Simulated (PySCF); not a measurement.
## What a change does: excited-state calculation on BSi2PNH9

System: BSi2PNH9, SMILES BN([SiH3])[SiH2]P.
Method of run 1: TDDFT PBE0/def2-SVP, vertical, gas phase, core orbitals frozen in the response (PySCF 2.14.0).

The geometry comes from this level: PBE0-D3(BJ)/def2-SVP. Text and figures count atoms from 1; the logs count them from 0 in places.

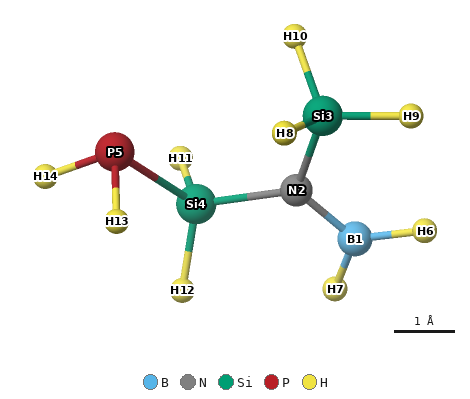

The structure as given in the input (ball-and-stick view, seen at a tilt; atoms are numbered from 1 in the order of the input).

### The input, run 1
```
{"job": {"kind": "uv", "xc": "PBE0", "basis": "def2-SVP"}, "charge": 0, "multiplicity": 1}
B     -1.796971    -1.089931    -0.233986
N     -0.834673    -0.170568     0.242675
Si    -1.310526     1.441795     0.808764
Si     0.851283    -0.724309     0.317499
P      2.198455     1.097436     0.412071
H     -2.968826    -0.787217    -0.271626
H     -1.439168    -2.188684    -0.604837
H     -0.653930     2.487131    -0.032560
H     -2.790281     1.554611     0.701509
H     -0.875560     1.635273     2.223609
H      1.093313    -1.488110     1.578958
H      1.124911    -1.604424    -0.852861
H      2.201204     1.300310    -1.001943
H      3.372902     0.282669     0.401621
```

The first line tells a small driver script what to run in PySCF; the rest is the geometry in Å.

Command:
```bash
OMP_NUM_THREADS=1 python <driver script> task.json out
```

Hardware: 1 CPU thread, shared host.

### Output (run 1)
```
coarse grid: 12600 points
cycle   1  E = -1004.4268514950  dE = -3.026e-02  |g| = 3.543e-01  |ddm| = 3.424e+00
cycle   2  E = -1004.4000694644  dE =  2.678e-02  |g| = 4.963e-01  |ddm| = 7.519e-01
cycle   3  E = -1004.4564391640  dE = -5.637e-02  |g| = 7.271e-02  |ddm| = 4.436e-01
cycle   4  E = -1004.4577212298  dE = -1.282e-03  |g| = 2.102e-02  |ddm| = 9.697e-02
cycle   5  E = -1004.4578644117  dE = -1.432e-04  |g| = 3.127e-03  |ddm| = 3.142e-02
cycle   6  E = -1004.4578680181  dE = -3.606e-06  |g| = 7.410e-04  |ddm| = 5.822e-03
final grid: 106328 points
cycle   7  E = -1004.5745880390  dE = -1.112e-05  |g| = 5.071e-03  |ddm| = 2.269e-02
cycle   8  E = -1004.5745790613  dE =  8.978e-06  |g| = 8.111e-03  |ddm| = 1.220e-02
cycle   9  E = -1004.5745944353  dE = -1.537e-05  |g| = 6.969e-04  |ddm| = 6.929e-03
cycle  10  E = -1004.5745945783  dE = -1.430e-07  |g| = 8.831e-05  |ddm| = 1.050e-03
cycle  11  E = -1004.5745945808  dE = -2.564e-09  |g| = 2.163e-05  |ddm| = 1.513e-04
cycle  12  E = -1004.5745945810  dE = -1.655e-10  |g| = 5.056e-06  |ddm| = 4.025e-05
converged SCF energy = -1004.5745945810

Static polarisability (au): isotropic 90.693, principal 72.555 90.207 109.317

Singlet excitations
state   eV       nm        f      main configurations
  1   6.2171    199.4   0.00482   H->L 0.74, H-2->L 0.17
  2   6.4700    191.6   0.00306   H-2->L 0.71, H->L+1 0.15
  3   6.6401    186.7   0.05852   H->L+1 0.67, H->L 0.17
  4   6.9192    179.2   0.11300   H-1->L 0.96
  5   7.1028    174.6   0.00076   H-1->L+1 0.92
  6   7.1882    172.5   0.01007   H->L+2 0.83
  7   7.3313    169.1   0.01632   H->L+3 0.82, H->L+4 0.12
  8   7.6577    161.9   0.02477   H-2->L+1 0.88
  9   7.7340    160.3   0.14663   H->L+4 0.64, H->L+3 0.10
 10   7.8607    157.7   0.00271   H-1->L+2 0.45, H-1->L+3 0.35

Triplet excitations (Tamm-Dancoff, eV): 5.6239 5.6415 5.7412 5.8791
```

The input of run 2 differs as follows (lines with − go, lines with + come):
```diff
-"basis": "def2-SVP"
+"basis": "def2-TZVPD"
```

How does run 2 compare with run 1?

The total energy of run 2 is 261.5 kcal/mol lower, which measures the change of settings and not a stability. The LUMO goes from −0.44 to −0.74 eV. The dipole moment goes from 0.95 to 0.79 D. The lowest excitation goes from 6.22 to 5.91 eV. The strongest computed line goes from 7.73 to 6.95 eV (the strongest in each run, whichever transition that is). Diffuse functions give room to the loosely bound empty orbitals, which lowers the LUMO. The number of SCF iterations is the same. The basis functions go from 127 to 284.

### Output (run 2)
```
coarse grid: 12600 points
cycle   1  E = -1004.9616259758  dE = -2.128e-02  |g| = 4.008e-01  |ddm| = 3.323e+00
cycle   2  E = -1004.9261280517  dE =  3.550e-02  |g| = 5.625e-01  |ddm| = 6.431e-01
cycle   3  E = -1004.9938888887  dE = -6.776e-02  |g| = 8.830e-02  |ddm| = 3.897e-01
cycle   4  E = -1004.9955125279  dE = -1.624e-03  |g| = 2.698e-02  |ddm| = 9.159e-02
cycle   5  E = -1004.9957034550  dE = -1.909e-04  |g| = 5.229e-03  |ddm| = 3.107e-02
cycle   6  E = -1004.9957108686  dE = -7.414e-06  |g| = 1.499e-03  |ddm| = 7.684e-03
final grid: 106328 points
cycle   7  E = -1004.9912917292  dE = -2.918e-05  |g| = 6.355e-03  |ddm| = 1.180e-01
cycle   8  E = -1004.9912838096  dE =  7.920e-06  |g| = 8.630e-03  |ddm| = 1.305e-02
cycle   9  E = -1004.9912997230  dE = -1.591e-05  |g| = 1.365e-03  |ddm| = 6.599e-03
cycle  10  E = -1004.9913001264  dE = -4.033e-07  |g| = 2.276e-04  |ddm| = 1.187e-03
cycle  11  E = -1004.9913001418  dE = -1.542e-08  |g| = 4.997e-05  |ddm| = 2.965e-04
cycle  12  E = -1004.9913001425  dE = -7.233e-10  |g| = 1.113e-05  |ddm| = 7.972e-05
converged SCF energy = -1004.9913001425

Static polarisability (au): isotropic 105.157, principal 84.781 106.429 124.261

Singlet excitations
state   eV       nm        f      main configurations
  1   5.9134    209.7   0.00057   H->L 0.79
  2   6.2457    198.5   0.01768   H-2->L 0.48, H->L+1 0.38
  3   6.3392    195.6   0.01972   H->L+1 0.42, H-2->L 0.35, H->L 0.10
  4   6.4722    191.6   0.04321   H->L+2 0.83
  5   6.6211    187.3   0.08200   H-1->L 0.95
  6   6.6525    186.4   0.01382   H->L+3 0.84
  7   6.7772    182.9   0.00025   H-1->L+1 0.92
  8   6.9522    178.3   0.17421   H->L+4 0.75
  9   7.2483    171.1   0.01387   H->L+5 0.55, H-1->L+2 0.24
 10   7.2816    170.3   0.02279   H-1->L+2 0.65, H->L+5 0.22

Triplet excitations (Tamm-Dancoff, eV): 5.3493 5.4178 5.5605 5.6328
```

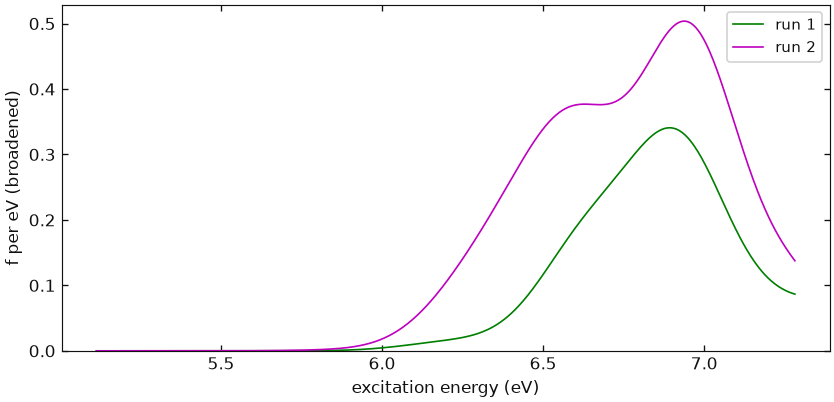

Absorption of the two runs from their computed states, each broadened by a Gaussian of 0.35 eV full width; the range ends where the shorter list of states ends.

### The two runs side by side

```tsv
quantity	run 1	run 2
outcome	converged	converged
total energy (hartree)	−1004.574595	−1004.991300
HOMO (eV)	−7.67	−7.70
LUMO (eV)	−0.44	−0.74
dipole moment (D)	0.95	0.79
lowest excitation (eV)	6.22	5.91
SCF iterations	12	12
strongest computed line (eV)	7.73	6.95
basis functions	127	284
wall time (shared host)	15 s	54 s
```

Hardware for the timed runs behind this: one thread of Arm Neoverse V1. The machines were shared with other jobs.
